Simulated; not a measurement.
**Single-point calculation, with input and output: GdAg**

- system: GdAg (Pm-3m, 2 atoms in the cell)
- method: DFT PBE, scalar-relativistic, plane waves, PAW, spin-polarised

The structure was built on a prototype by a generator; it need not be a known phase. Figures and captions count atoms from 1; the log counts them from 0 in places.

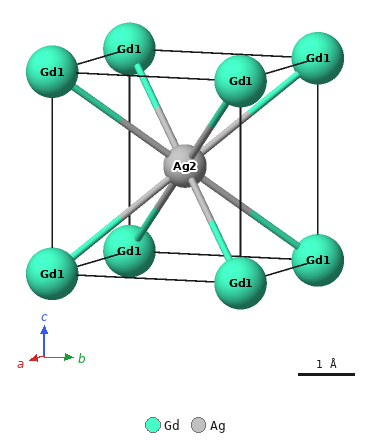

**Figure 1.** The structure as given in the input (ball-and-stick view of the cell of the calculation, seen slightly off an axis; atoms are numbered from 1 in the order of the input). An atom can appear more than once, as a periodic image. Near neighbours in the periodic cell (some may lie outside the picture): Gd has 8 Ag at 3.18 Å; Ag has 8 Gd at 3.18 Å.

**Input file**
```yaml
crystal:
  lattice:
    - [3.67215716, 0.0, 0.0]
    - [0.0, 3.67215716, 0.0]
    - [0.0, 0.0, 3.67215716]
  atoms:
    - { symbol: Gd, position: [0.0, 0.0, 0.0], spin: 7.0 }
    - { symbol: Ag, position: [0.5, 0.5, 0.5] }
basis:
  ecutwfc: 420
kpoints:
  mp_grid: { grid: [6, 6, 6] }
hamiltonian:
  xc: pbe
scf:
  occupations: { method: gaussian, width: 0.1 }
  lower_state_search: "off"
output:
  forces: true
  stress: true
  eigenvalues: true
  populations: true
  hubbard: { sites: [{ species: Gd, l: f }] }
magnetization:
  spin_polarized: true
```

Launched with:
```bash
dft run input.yaml --threads 8 --pin off --max-ram 14336MiB --backend cpu --events-out ev --progress --plain --runs-dir out
```

**Log**
```
Gd: projections on atomic orbitals take those of the free atom [Kr 4d10] 4f7 5s2 5p6 5d1 6s2, of charge +0.00 (hamiltonian.pseudopotentials.projection_atoms); the dataset's partial waves leave at most 2.5e-4 of an orbital's norm unspanned inside its sphere
Engine: dft, x86_64-unknown-linux-gnu
Pseudopotentials: kind: paw
Pseudopotential: Gd, paw, valence charge 18, recommended cutoff 420 eV (normal), Gd.paw
Pseudopotential: Ag, paw, valence charge 19, recommended cutoff 420 eV (normal), Ag.paw
Functional definition: PBE
  parameter kappa = 0.804
  parameter beta = 0.06672455060314922
  exchange = pbe_x(kappa = kappa, mu = beta*pi^2/3)
  correlation = pbe_c(beta = beta)
Crystal: 2 atoms, lattice volume = 49.518 Å³
Basis set: ecut = 420 eV, 949 PW (Γ), exchange–correlation on 50×50×50 points (8 copies of the dense FFT grid, shifted against one another)
Bands: 27, of which v1, the nominal top of the filled ones, is band 19 counted from 1 (18 counted from 0)
Symmetry: 48 space group operations
Space group: Pm-3m (ITA 221), of the structure as read, at distance tolerance 3.7e-5 Å
Magnetic group: BNS 221.92 (UNI 1594), of the structure as read, at distance tolerance 3.7e-5 Å
k-points: 20 of 216
Non-local potential: Gd, projectors of the file, l = 0: 3, l = 1: 2, l = 2: 2, l = 3: 3
Non-local potential: Ag, projectors of the file, l = 0: 3, l = 1: 2, l = 2: 2, l = 3: 1
PAW form: soft (Blöchl's): semilocal exchange-correlation on the pseudo side does not see the compensation charge
PAW one-centre angular grid: Gd, 590 points (default); XC on 64 Gauss nodes
PAW one-centre angular grid: Ag, 590 points (default); XC on 64 Gauss nodes
Initial density: superposition of atomic densities (chi_scale 0.1, normalization cell)
Starting moments: Σ|m| = 7 μB on 1 of 2 sites
Initial wavefunctions: pseudopotential atomic-orbital guess
Functional: x = pbe(κ = 0.804, μ = 0.2195149727645171), c = pbe(β = 0.06672455060314922)
SCF iter   1: F=—  HF=-16921.396770 eV  |F-HF|=—  |Δ(HF+E_count)|=         —  Δρ=2.37e-1 (↑1.96e-1 ↓2.37e-1)  dr2=3.59e0  dr2_m=2.07e1  M=7.951 μB ∫|m|=7.975 μB  β_m=1.00  ethr=3.10e-3  ⟨swp⟩=5.0  Hψ=3773  notcnv=0
preconditioner: auto → Kerker (q_TF=auto, 2.599 Å⁻¹)  [metal: Δε(μ)=0.034 eV  Ē_g=9.224 eV  σ=0.100 eV  W_gap=0.19  n_scr=18 (ndim 8)  ℏωp=27.4 eV  f_vac=0.000  D(μ)=2.92/eV (n_scr^D=26)]
spin=Collinear: Kerker preconditioning applied to the charge; magnetization (m = ρ↑ − ρ↓) channel mixes plain (no charge-response kernel on spin).
SCF iter   2: F=—  HF=-16917.193760 eV  |F-HF|=—  |Δ(HF+E_count)|=    4.20e0  Δρ=3.40e-2 (↑2.14e-2 ↓3.40e-2)  dr2=1.24e0  dr2_m=1.34e-1  M=7.048 μB ∫|m|=7.066 μB  β_m=0.30  ethr=3.10e-3  ⟨swp⟩=2.2  Hψ=2307  notcnv=0  defer=31
SCF iter   3: F=—  HF=-16920.597249 eV  |F-HF|=—  |Δ(HF+E_count)|=    3.40e0  Δρ=4.22e-2 (↑1.06e-2 ↓4.22e-2)  dr2=1.10e0  dr2_m=1.65e-1  M=7.452 μB ∫|m|=7.478 μB  β_m=1.00  ethr=3.10e-3  ⟨swp⟩=2.4  Hψ=1994  notcnv=0  defer=37
SCF iter   4: F=—  HF=-16921.705223 eV  |F-HF|=—  |Δ(HF+E_count)|=    1.11e0  Δρ=1.83e-2 (↑1.72e-2 ↓1.83e-2)  dr2=6.41e-1  dr2_m=2.80e-3  M=7.213 μB ∫|m|=7.250 μB  β_m=0.30  ethr=2.96e-3  ⟨swp⟩=2.0  Hψ=1571  notcnv=0  defer=33
SCF iter   5: F=—  HF=-16922.604238 eV  |F-HF|=—  |Δ(HF+E_count)|=   8.99e-1  Δρ=2.74e-2 (↑5.97e-3 ↓2.74e-2)  dr2=3.05e-1  dr2_m=8.50e-2  M=7.000 μB ∫|m|=7.007 μB  β_m=0.30  ethr=1.73e-3  ⟨swp⟩=2.7  Hψ=1958  notcnv=0  defer=35
SCF iter   6: F=—  HF=-16923.010552 eV  |F-HF|=—  |Δ(HF+E_count)|=   4.06e-1  Δρ=7.56e-3 (↑6.12e-3 ↓7.56e-3)  dr2=1.75e-2  dr2_m=1.95e-2  M=7.092 μB ∫|m|=7.121 μB  β_m=1.00  ethr=8.25e-4  ⟨swp⟩=2.4  Hψ=1948  notcnv=0  defer=42
SCF iter   7: F=—  HF=-16923.185144 eV  |F-HF|=—  |Δ(HF+E_count)|=   1.75e-1  Δρ=2.25e-3 (↑1.64e-3 ↓2.25e-3)  dr2=7.02e-3  dr2_m=1.36e-4  M=7.069 μB ∫|m|=7.092 μB  β_m=0.30  ethr=4.73e-5  ⟨swp⟩=2.1  Hψ=1854  notcnv=0  defer=44
SCF iter   8: F=—  HF=-16923.292976 eV  |F-HF|=—  |Δ(HF+E_count)|=   1.08e-1  Δρ=1.08e-3 (↑1.08e-3 ↓6.53e-4)  dr2=2.39e-4  dr2_m=2.77e-4  M=7.061 μB ∫|m|=7.081 μB  β_m=0.30  ethr=1.90e-5  ⟨swp⟩=2.4  Hψ=1930  notcnv=0  defer=39
Mixer restart at iter 8: flushing history
spin-set hold released at iteration 8 (site moments contracting): the magnetisation degrees of freedom join the quasi-Newton model from the next iteration; the mixer history was flushed
SCF iter   9: F=—  HF=-16923.347260 eV  |F-HF|=—  |Δ(HF+E_count)|=   5.43e-2  Δρ=9.94e-4 (↑5.82e-4 ↓9.94e-4)  dr2=1.61e-4  dr2_m=2.50e-4  M=7.058 μB ∫|m|=7.076 μB  β_m=0.65  ethr=6.46e-7  ⟨swp⟩=2.0  Hψ=1799  notcnv=0  defer=37
SCF iter  10: F=—  HF=-16923.412085 eV  |F-HF|=—  |Δ(HF+E_count)|=   6.48e-2  Δρ=7.14e-3 (↑1.74e-3 ↓7.14e-3)  dr2=3.54e-2  dr2_m=3.55e-3  M=7.078 μB ∫|m|=7.107 μB  β_m=0.47  ethr=4.36e-7  ⟨swp⟩=3.0  Hψ=2222  notcnv=0  defer=37
SCF iter  11: F=—  HF=-16923.404127 eV  |F-HF|=—  |Δ(HF+E_count)|=   7.96e-3  Δρ=1.77e-3 (↑1.82e-4 ↓1.77e-3)  dr2=1.87e-3  dr2_m=3.07e-4  M=7.062 μB ∫|m|=7.084 μB  β_m=0.73  ethr=4.36e-7  ⟨swp⟩=2.9  Hψ=2154  notcnv=0  defer=37
SCF iter  12: F=—  HF=-16923.403935 eV  |F-HF|=—  |Δ(HF+E_count)|=   1.92e-4  Δρ=6.36e-4 (↑2.50e-4 ↓6.36e-4)  dr2=4.46e-4  dr2_m=1.75e-5  M=7.061 μB ∫|m|=7.081 μB  β_m=0.78  ethr=4.36e-7  ⟨swp⟩=2.0  Hψ=1715  notcnv=0  defer=37
SCF iter  13: F=—  HF=-16923.403876 eV  |F-HF|=—  |Δ(HF+E_count)|=   5.95e-5  Δρ=2.38e-4 (↑7.19e-5 ↓2.38e-4)  dr2=1.01e-5  dr2_m=9.79e-6  M=7.058 μB ∫|m|=7.077 μB  β_m=0.89  ethr=4.36e-7  ⟨swp⟩=2.0  Hψ=1576  notcnv=0  defer=37
SCF iter  14: F=—  HF=-16923.403879 eV  |F-HF|=—  |Δ(HF+E_count)|=   3.22e-6  Δρ=1.69e-5 (↑1.63e-5 ↓1.69e-5)  dr2=5.36e-7  dr2_m=1.55e-8  M=7.058 μB ∫|m|=7.077 μB  β_m=0.92  ethr=2.73e-8  ⟨swp⟩=2.0  Hψ=1567  notcnv=0  defer=37
SCF iter  15: F=—  HF=-16923.403879 eV  |F-HF|=—  |Δ(HF+E_count)|=   5.48e-8  Δρ=2.39e-5 (↑7.83e-6 ↓2.39e-5)  dr2=3.92e-7  dr2_m=5.21e-8  M=7.058 μB ∫|m|=7.077 μB  β_m=0.81  ethr=1.45e-9  ⟨swp⟩=2.5  Hψ=1750  notcnv=0  defer=37
SCF iter  16: F=-16923.403879 eV  HF=-16923.403879 eV  |F-HF|=4.92e-8  |Δ(HF+E_count)|=   5.32e-8  Δρ=8.67e-6 (↑2.16e-6 ↓8.67e-6)  dr2=5.60e-8  dr2_m=7.70e-9  M=7.058 μB ∫|m|=7.077 μB  ethr=2.70e-10  ⟨swp⟩=6.9  Hψ=4421  notcnv=0
SCF 1 converged in 16 iterations: F = -16923.403879 eV  dr2 = 5.60e-8
  greatest PAW one-centre occupation: 1.001 electrons in one spin orbital (limit 2), on the Ag atom at site 1 (counted from 0), in its partial waves of l = 0
```

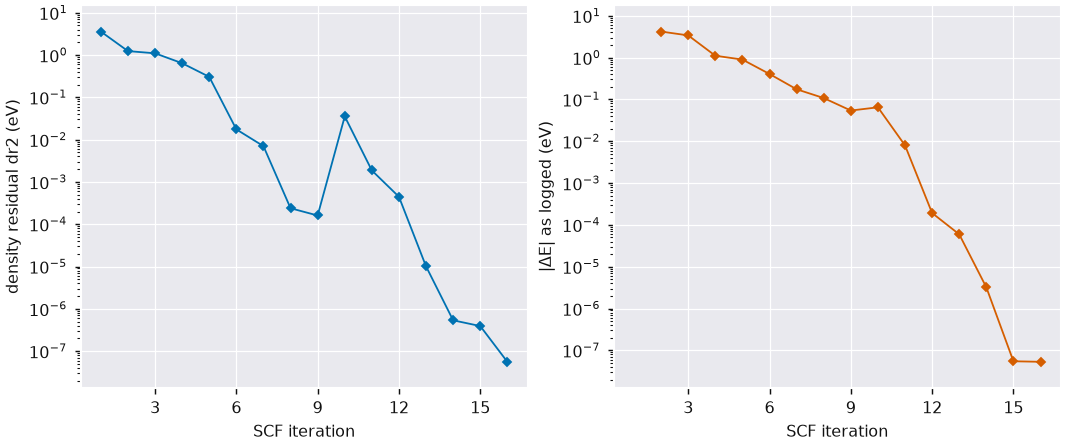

**Figure 2.** Convergence of the self-consistent field: density residual dr2 and size of the energy change against the SCF iteration. The residual comes down, with one marked jump up, by a factor of about 200, at step 10.

```
SCF converged after 16 iterations
Magnetization: 7.0578 μB (22.0289 up, 14.9711 down)
Absolute magnetization: 7.0794 μB (∫|ρ↑−ρ↓|, with the PAW one-centre terms)
Spin contamination: 0.0136 ħ² per cell (⟨S²⟩ above its minimum at these occupations)
Per-site moments (μB) at R_I (Å): [(6.950939693679217, 1.3118248222401785), (-0.003101045492261751, 1.3118248222401785)]
Free energy (F): -16923.403879 eV
Harris-Foulkes:  -16923.403879 eV  (|F-HF|=4.92e-8)
Internal energy: -16923.397413 eV  (E = F + TS)
E sigma→0 (E₀):  -16923.400646 eV
Entropy (-TS):   -0.006466 eV (-3.233 meV/atom)
Fermi energy:    14.340483 eV
--- Per-component energies (eV) ---
  E_band       = -294.485734
  E_kinetic    = 927.311504
  E_local      = -4542.313750  (includes V_loc(G=0)·N_el)
  E_nonlocal   = 370.736166
  E_hartree    = 1976.405969
  E_xc         = -417.683366
  E_vxc        = -487.228876  (∫ρ·V_xc dr)
  E_paw        = -10351.766063  (= ΣΔE_a)
  E_vpaw       = -515.809379  (= ΣTr[D̂ρ^β])
  E_aug_tail   = 0.000305  (compensation charges beyond the density's cutoff)
  E_ewald      = -4886.088178
  E_smearing   = -0.006466  (= −TS)
  E_closure    = 0.000000  (closes the sum)
  Σ components = -16923.403879   (vs F -16923.403879, Δ=0.00e0)
--- Forces (eV/Å), atoms counted from 1 ---
  atom   1  Gd    -0.00000000     0.00000000     0.00000000
  atom   2  Ag     0.00000000    -0.00000000    -0.00000000
  max |Σ_I F_I| component: 8.15e-30 eV/Å
--- Stress (GPa, compression-positive) ---
        0.789789       0.000000       0.000000
        0.000000       0.789789       0.000000
        0.000000       0.000000       0.789789
  P = ⅓ Tr σ = 0.7898 GPa (7.898 kbar)
--- Band table (eV; the first three rows and the last of 40) ---
  k-point 0 ↑: bands = ["-78.0266", "-41.4762", "-41.4762", "-41.4762", "-30.9853", "-8.2739", "-8.2739", "-8.2739", "8.1545", "9.0245", "9.0245", "9.6654", "9.6654", "9.6654", "9.6690", "9.6690", "9.6690", "9.6953", "9.7629", "9.7629", "9.7629", "14.6531", "14.6531", "18.5494", "18.5494", "18.5494", "20.2973"]
  k-point 1 ↑: bands = ["-78.0266", "-41.4771", "-41.4761", "-41.4761", "-30.9810", "-8.3596", "-8.2678", "-8.2678", "8.5798", "9.0486", "9.1793", "9.5613", "9.5613", "9.5662", "9.6559", "9.6779", "9.6779", "9.7126", "9.8538", "9.8538", "9.9180", "14.5665", "14.6583", "17.3676", "17.3676", "18.4862", "19.1469"]
  k-point 2 ↑: bands = ["-78.0265", "-41.4791", "-41.4760", "-41.4760", "-30.9725", "-8.5258", "-8.2556", "-8.2556", "9.0890", "9.3713", "9.4473", "9.4473", "9.4643", "9.5838", "9.7017", "9.7017", "9.8247", "9.9211", "9.9406", "9.9406", "10.0730", "13.7041", "14.3794", "16.1789", "16.1789", "18.3594", "18.9035"]
  k-point 19 ↓: bands = ["-78.0252", "-41.4791", "-41.4791", "-41.4791", "-27.8657", "-6.3251", "-6.3251", "-6.3251", "9.5088", "9.5088", "9.5088", "10.1916", "10.1916", "13.1925", "13.1925", "13.1925", "14.3329", "14.7898", "14.7898", "14.7898", "14.8822", "14.8822", "14.8822", "17.0439", "21.0530", "21.0530", "21.3323"]
--- Löwdin populations: 2 sites ---
  site symbol       q [e]    m [muB]
     0     Gd     18.1495     7.0778
     1     Ag     18.6837    -0.0189
  spilling = 0.004508 (of n_electrons = 37.000000)
--- Occupation matrices: 1 shell (Löwdin-built; ε = 2.00e-2, provisional) ---
  Gd0 f_4F: site group Oh (m-3m)
  Gd0 f_4F up     Tr n = 6.9963  λ = 0.999 0.999 0.999 0.999 1.000 1.000 1.000  [7× z3 0.14 (T1u 0.43) T1u(0.43)]
  Gd0 f_4F dn     Tr n = 0.1638  λ = 0.015 0.017 0.017 0.017 0.033 0.033 0.033  [7× z3 0.14 (T1u 0.43) T1u(0.43)]
  Tr n, λ and their labels are of the run-group-symmetrised matrices; stabiliser: 48 of 96 elements of G0×{1,Θ} (closed), max defect 4.3e-15 at τ = 4.2e-3
```

**File populations.tsv**
```
# site	symbol	l	j	q_up	q_dn
# orbitals = lowdin
# n_electrons = 37.000000
# spilling = 0.004508
# projection_atom_Gd: [Kr 4d10] 4f7 5s2 5p6 5d1 6s2
0	Gd	0_5S	-	0.985848	0.987812
0	Gd	0_6S	-	0.437953	0.415770
0	Gd	1_5P	-	2.991358	2.984559
0	Gd	2_5D	-	1.202194	0.983861
0	Gd	3_4F	-	6.996323	0.163842
1	Ag	0_4S	-	0.990278	0.989926
1	Ag	0_5S	-	0.486338	0.507202
1	Ag	1_4P	-	2.995213	2.994316
1	Ag	2_4D	-	4.860541	4.859875
```

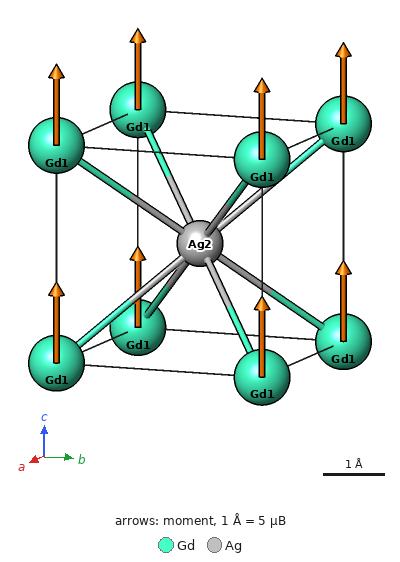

**Figure 3.** Magnetic moments of the sites as orange arrows (ball-and-stick view of the cell of the calculation, seen slightly off an axis; atoms are numbered from 1 in the order of the input); small moments hardly show. The run is collinear, so the axis drawn is arbitrary. Site moments: Gd1 (6.95 μB). They are counted near the atoms and needn't add up to the moment of the cell.

**Summary**

```csv
quantity,value
outcome,converged
space group (tolerance 0.01 Å),Pm-3m (221)
electrons treated,37
free energy,−16923.4039 eV
Fermi energy,14.340 eV
gap on the k-point mesh,none (metallic)
net moment of the cell,7.06 μB
integrated absolute moment,7.08 μB
pressure,0.79 GPa
largest force (length of the vector),under 0.001 eV/Å
hardware,"8 threads of AMD EPYC (Zen 5), 32 GiB of memory available, shared host"
peak memory,0.46 GiB
```

**Remarks**

The electronic state found may not be the lowest one.

Cost: the PBE single point behind this (2 atoms in its input) needed 0.48 s on 8 threads of AMD EPYC 9R45 (Zen 5). The machine was shared, so the time is rough. The program was a development build.
